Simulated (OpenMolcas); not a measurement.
## CH₃F₃Si: excited-state calculation (part 3 of 4)

The same run, continued: CH₃F₃Si, SMILES C[Si](F)(F)F; CASSCF/ANO-S-VDZP (OpenMolcas 26.06). The geometry comes from this level: PBE0-D4/def2-TZVP.

Geometry of the input (Å):
```
C  -0.8053  -0.1827  0.5240
Si 0.7028  0.1415  -0.4564
F  1.9734  -0.5472  0.1792
F  0.5694  -0.4030  -1.9324
F  1.0140  1.6860  -0.5578
H  -1.0022  -1.2552  0.5795
H  -0.6903  0.1999  1.5401
H  -1.6698  0.3037  0.0679
```

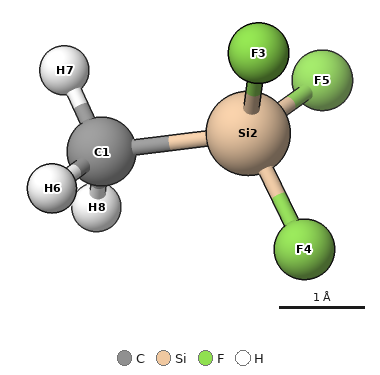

*The structure (ball-and-stick view, seen at a tilt; atoms are numbered from 1 in the order of the input).*

### Output, continued
```
            Nuclear Potential Energy            263.83440347 au

      Basis set specifications :
      Symmetry species         a
      Basis functions           89

--- Stop Module: seward /rc=_RC_ALL_IS_WELL_ ---
--- Module seward spent 1 second ---

>>> COPY step2.RunFile RUNFIL2

--- Start Module: expbas ---

                                              &EXPBAS

                       available to each process: 1.9 GB of memory, 1 thread

 Header on input orbitals file:
* RASSCF average (pseudo-natural) orbitals

 Information from input runfile
           Number of symmetries    1
      Number of basis functions   32

 Information from expanded basis set runfile
           Number of symmetries    1
      Number of basis functions   89
 New orbitals have been built in file EXPORB
--- Stop Module: expbas /rc=_RC_ALL_IS_WELL_ ---

--- Start Module: rasscf ---

                                              &RASSCF

                       available to each process: 1.9 GB of memory, 1 thread

      Header of the ONEINT file:
      --------------------------

      OrdInt status: non-squared

      Cartesian coordinates in angstrom:
      -----------------------------------------------------
      No.  Label        X            Y            Z
      -----------------------------------------------------
       1   C1        -0.80530000  -0.18270000   0.52400000
       2   SI2        0.70280000   0.14150000  -0.45640000
       3   F3         1.97340000  -0.54720000   0.17920000
       4   F4         0.56940000  -0.40300000  -1.93240000
       5   F5         1.01400000   1.68600000  -0.55780000
       6   H6        -1.00220000  -1.25520000   0.57950000
       7   H7        -0.69030000   0.19990000   1.54010000
       8   H8        -1.66980000   0.30370000   0.06790000
      -----------------------------------------------------
      Nuclear repulsion energy =  263.83440347

++    Wave function specifications:
      -----------------------------

      Number of closed shell electrons          48
      Number of electrons in active shells       2
      Max number of holes in RAS1 space          0
      Max nr of electrons in RAS3 space          0
      Number of inactive orbitals               24
      Number of active orbitals                  2
      Number of secondary orbitals              63
      Spin quantum number                      0.0
      State symmetry                             1
--

++    Orbital specifications:
      -----------------------

      Symmetry species                           1
                                                 a
      Frozen orbitals                            0
      Inactive orbitals                         24
      Active orbitals                            2
      RAS1 orbitals                              0
      RAS2 orbitals                              2
      RAS3 orbitals                              0
      Secondary orbitals                        63
      Deleted orbitals                           0
      Number of basis functions                 89
--

++    CI expansion specifications:
      ----------------------------

      Number of CSFs                             3
      Number of spin combinations                3
      Number of determinants                     4
      Number of root(s) required                 3
      Root chosen for geometry opt.              3
      CI roots used                              1     2     3
      weights                                0.333 0.333 0.333
      highest root included in the CI            3
      max. size of the explicit Hamiltonian      3
--

++    Optimization specifications:
      ----------------------------

      RASSCF algorithm: LK RI/DF
      Maximum number of macro iterations       200
      Maximum number of SX iterations          100
      Threshold for RASSCF energy            1.000E-08
      Threshold for max MO rotation          1.000E-01
      Threshold for max BLB element          1.000E-04
      Level shift parameter                  5.000E-01
      Make Quasi-Newton update
--

      The MO-coefficients are taken from the file:
      step2.ExpOrb
      Title:Basis set expanded orbital file EXPORB

      Total molecular charge    0.00

      ************************************************************************************************************************
      *                                            Wave function control section                                             *
      ************************************************************************************************************************

                                         RASSCF iterations: Energy and convergence statistics
                                         ----------------------------------------------------

          iter iter root      energy       change     param      element    value   shift minimum  type update hh:mm:ss
 Nr of preliminary CI iterations:   1
        1   1   14    0  -626.12900002    0.00E+00  -7.67E-02   13  33 1  2.84E-01*  0.12   0.00    SX    NO    0:00:00
        2   1   16    0  -626.53504363   -4.06E-01*  8.08E-02   16  28 1  8.25E-02*  0.09   0.00    SX    NO    0:00:00
        3   1   16    0  -626.61656305   -8.15E-02*  7.59E-02   26  33 1 -4.96E-02*  0.08   0.00    SX    NO    0:00:00
        4   1   16    0  -626.64882161   -3.23E-02*  4.52E-02   17  25 1  3.08E-02*  0.06   0.00    SX    NO    0:00:00
        5   1   15    0  -626.66771944   -1.89E-02* -8.42E-02   26  32 1 -2.85E-02*  0.07   1.70    QN   YES    0:00:00
        6   1   15    0  -626.68737059   -1.97E-02* -5.73E-02   26  32 1 -2.23E-02*  0.07   1.93    LS   YES    0:00:00
        7   1   14    0  -626.69346000   -6.09E-03* -4.13E-02   16  28 1 -1.84E-02*  0.07   1.43    QN   YES    0:00:00
        8   1   14    0  -626.69796313   -4.50E-03*  4.39E-02   26  32 1 -1.13E-02*  0.06   1.94    QN   YES    0:00:00
        9   1   13    0  -626.70098018   -3.02E-03* -2.45E-02   26  42 1  6.49E-03*  0.05   1.42    QN   YES    0:00:00
       10   1   13    0  -626.70185100   -8.71E-04* -1.61E-02   15  27 1 -3.54E-03*  0.05   1.39    QN   YES    0:00:00
       11   1   12    0  -626.70212381   -2.73E-04*  5.69E-03   26  32 1  2.93E-03*  0.05   1.33    QN   YES    0:00:00
       12   1   12    0  -626.70219986   -7.61E-05*  3.50E-03   26  32 1  1.31E-03*  0.05   1.25    QN   YES    0:00:00
       13   1   11    0  -626.70221897   -1.91E-05* -1.59E-03   26  32 1  4.72E-04*  0.05   1.28    QN   YES    0:00:00
       14   1   10    0  -626.70222454   -5.57E-06*  9.81E-04   16  28 1 -3.22E-04*  0.05   1.26    QN   YES    0:00:00
       15   1   10    0  -626.70222622   -1.68E-06*  6.26E-04   26  32 1 -1.47E-04*  0.05   1.34    QN   YES    0:00:00
       16   1    9    0  -626.70222677   -5.51E-07*  3.39E-04   26  42 1  9.05E-05   0.05   1.37    QN   YES    0:00:00
       17   1    8    0  -626.70222692   -1.52E-07* -1.00E-04   15  27 1 -4.93E-05   0.05   1.30    QN   YES    0:00:00
       18   1    7    0  -626.70222695   -2.64E-08*  3.58E-05   26  29 1  1.34E-05   0.05   1.27    QN   YES    0:00:00
       19   1    6    0  -626.70222695   -3.96E-09   2.08E-05   26  29 1  6.75E-06   0.05   1.31    QN   YES    0:00:00
      Convergence after 19 iterations
       20   1    6    0  -626.70222695   -9.11E-10   2.08E-05   26  27 1  3.93E-06   0.05   1.31    QN   YES    0:00:00

      ************************************************************************************************************************
                                                      Wave function printout:
                       occupation of active orbitals, and spin coupling of open shells (u,d: Spin up or down)
      ************************************************************************************************************************

      Note: transformation to natural orbitals
      has been made, which may change the order of the CSFs.

      printout of CI-coefficients larger than  0.05 for root  1
      energy=    -627.130848
      conf/sym  11     Coeff  Weight
             1  20   0.69699 0.48579
             2  ud  -0.65567 0.42990
             3  02   0.29035 0.08430

      printout of CI-coefficients larger than  0.05 for root  2
      energy=    -626.742308
      conf/sym  11     Coeff  Weight
             1  20  -0.64527 0.41637
             2  ud  -0.39686 0.15750
             3  02   0.65279 0.42613

      printout of CI-coefficients larger than  0.05 for root  3
      energy=    -626.233525
      conf/sym  11     Coeff  Weight
             1  20   0.31279 0.09784
             2  ud   0.64234 0.41260
             3  02   0.69969 0.48956

      Natural orbitals and occupation numbers for root  1
      sym 1:   1.999683   0.000317

      Natural orbitals and occupation numbers for root  2
      sym 1:   0.989365   1.010635

      Natural orbitals and occupation numbers for root  3
      sym 1:   0.000315   1.999685

      ************************************************************************************************************************
      *                                                    Final results                                                     *
      ************************************************************************************************************************

++    Final optimization conditions:
      ------------------------------

      Average CI energy                            -626.70222695
      RASSCF energy for state  3                   -626.23352471
      Super-CI energy                                -0.00000000
      RASSCF energy change                           -0.00000000
      Max change in MO coefficients               2.538E-05
      Max non-diagonal density matrix element     2.076E-05
      Maximum BLB matrix element                  3.926E-06
      (orbital pair  26,  27 in symmetry   1)
      Norm of electronic gradient            2.487E-01
--

      Final state energy(ies):
      ------------------------

::    RASSCF root number  1 Total energy:   -627.13084830
::    RASSCF root number  2 Total energy:   -626.74230784
::    RASSCF root number  3 Total energy:   -626.23352471
      Von Neumann Entropy (Root   1) =  0.00223

      Mulliken population analysis for root number:  1
      -----------------------------------------------

++    Molecular charges:
      ------------------

      Mulliken charges per centre
      ---------------------------

                C1      SI2     F3      F4      F5      H6      H7      H8
      Total    6.1521 12.7449  9.4553  9.4553  9.4552  0.9124  0.9124  0.9124

      N-E     -0.1521  1.2551 -0.4553 -0.4553 -0.4552  0.0876  0.0876  0.0876

      Total electronic charge=   50.000000

      Total            charge=   -0.000000
--

      Expectation values of various properties for root number:  1
      -----------------------------------------------------------

++    Molecular properties:
      ---------------------

      Charge (e):
                      =   -0.0000
      Dipole Moment (debye):
      Origin of the operator (angstrom)=    0.7419    0.1499   -0.4818
                   X= -2.5931E+00               Y= -5.5722E-01               Z=  1.6869E+00           Total=  3.1433E+00
      Quadrupole Moment (debye*angstrom):
      Origin of the operator (angstrom)=    0.7419    0.1499   -0.4818
                  XX= -3.1591E+01              XY=  9.5823E-01              XZ= -2.8969E+00              YY= -3.5840E+01
                  YZ= -6.2352E-01              ZZ= -3.4163E+01
      In traceless form (debye*angstrom)
                  XX=  3.4104E+00              XY=  1.4374E+00              XZ= -4.3454E+00              YY= -2.9632E+00
                  YZ= -9.3528E-01              ZZ= -4.4720E-01
--

      LoProp population analysis for root number:  1
      -----------------------------------------------

++    LoProp analysis:
      ----------------

++    Static properties:
      ------------------

      LoProp Charges per center

                   C1       SI2      F3       F4       F5       H6       H7       H8
      Nuclear      6.0000  14.0000   9.0000   9.0000   9.0000   1.0000   1.0000   1.0000
      Electronic  -6.9025 -12.1362  -9.5336  -9.5336  -9.5336  -0.7868  -0.7869  -0.7869

      Total       -0.9025   1.8638  -0.5336  -0.5336  -0.5336   0.2132   0.2131   0.2131
--

      Natural Bond Order analysis for root number:  1

++    Natural Bond Order analysis
      ---------------------------
      Based on LoProp computed density
      -------------------------------------------------------------------------------------
      Atom A       Atom B       Bond Order
        C1           SI2            0.799
      -------------------------------------------------------------------------------------
      NBO located      1.597 electrons involved in    1 bonds.
      NBO located      0.981 non-bonded electrons on atom C1
      NBO located      0.970 non-bonded electrons on atom SI2
      NBO located      0.995 non-bonded electrons on atom SI2
      NBO located      1.000 non-bonded electrons on atom SI2
      NBO located      0.998 non-bonded electrons on atom SI2
      NBO located      0.998 non-bonded electrons on atom SI2
      NBO located      1.000 non-bonded electrons on atom F3
      NBO located      1.014 non-bonded electrons on atom F3
      NBO located      1.000 non-bonded electrons on atom F4
      NBO located      0.987 non-bonded electrons on atom F4
      NBO located      1.013 non-bonded electrons on atom F4
      NBO located      1.000 non-bonded electrons on atom F5
      NBO located      0.997 non-bonded electrons on atom F5
      NBO located      0.988 non-bonded electrons on atom F5
      The remaining   11.669 electrons are to be considered as diffuse
--

--

      Von Neumann Entropy (Root   2) =  0.99992

      Mulliken population analysis for root number:  2
      -----------------------------------------------

++    Molecular charges:
      ------------------

      Mulliken charges per centre
      ---------------------------

                C1      SI2     F3      F4      F5      H6      H7      H8
      Total    5.4639 12.7797  9.4100  9.4100  9.4100  1.1755  1.1754  1.1755

      N-E      0.5361  1.2203 -0.4100 -0.4100 -0.4100 -0.1755 -0.1754 -0.1755

      Total electronic charge=   50.000000

      Total            charge=   -0.000000
--

      Expectation values of various properties for root number:  2
      -----------------------------------------------------------

++    Molecular properties:
      ---------------------

      Charge (e):
                      =   -0.0000
      Dipole Moment (debye):
      Origin of the operator (angstrom)=    0.7419    0.1499   -0.4818
                   X= -4.3059E-01               Y= -9.2290E-02               Z=  2.7874E-01           Total=  5.2117E-01
      Quadrupole Moment (debye*angstrom):
      Origin of the operator (angstrom)=    0.7419    0.1499   -0.4818
                  XX= -4.2535E+01              XY=  4.4556E-01              XZ= -1.3463E+00              YY= -4.4510E+01
                  YZ= -2.8940E-01              ZZ= -4.3730E+01
      In traceless form (debye*angstrom)
                  XX=  1.5853E+00              XY=  6.6834E-01              XZ= -2.0194E+00              YY= -1.3771E+00
                  YZ= -4.3410E-01              ZZ= -2.0817E-01
--

      LoProp population analysis for root number:  2
      -----------------------------------------------

++    LoProp analysis:
      ----------------

++    Static properties:
      ------------------

      LoProp Charges per center

                   C1       SI2      F3       F4       F5       H6       H7       H8
      Nuclear      6.0000  14.0000   9.0000   9.0000   9.0000   1.0000   1.0000   1.0000
      Electronic  -6.5019 -12.2274  -9.4984  -9.4984  -9.4984  -0.9252  -0.9251  -0.9252

      Total       -0.5019   1.7726  -0.4984  -0.4984  -0.4984   0.0748   0.0749   0.0748
--

      Natural Bond Order analysis for root number:  2

++    Natural Bond Order analysis
      ---------------------------
      Based on LoProp computed density
      -------------------------------------------------------------------------------------
      Atom A       Atom B       Bond Order
      -------------------------------------------------------------------------------------
      NBO located      0.974 non-bonded electrons on atom C1
      NBO located      0.975 non-bonded electrons on atom SI2
      NBO located      0.999 non-bonded electrons on atom SI2
      NBO located      0.999 non-bonded electrons on atom SI2
      NBO located      0.998 non-bonded electrons on atom SI2
      NBO located      0.998 non-bonded electrons on atom SI2
      NBO located      0.999 non-bonded electrons on atom F3
      NBO located      1.013 non-bonded electrons on atom F3
      NBO located      1.012 non-bonded electrons on atom F3
      NBO located      0.999 non-bonded electrons on atom F4
      NBO located      1.007 non-bonded electrons on atom F4
      NBO located      0.979 non-bonded electrons on atom F4
      NBO located      0.999 non-bonded electrons on atom F5
      NBO located      0.996 non-bonded electrons on atom F5
      NBO located      0.977 non-bonded electrons on atom F5
      The remaining   10.646 electrons are to be considered as diffuse
--

--

      Von Neumann Entropy (Root   3) =  0.00222
```

Cost: the OpenMolcas run behind this (8 atoms in its input) took 11 s on one thread of Intel Xeon Platinum 8488C (Sapphire Rapids). The command was `pymolcas step2.inp > step2.log`. The host was shared with other jobs, which can slow a run.
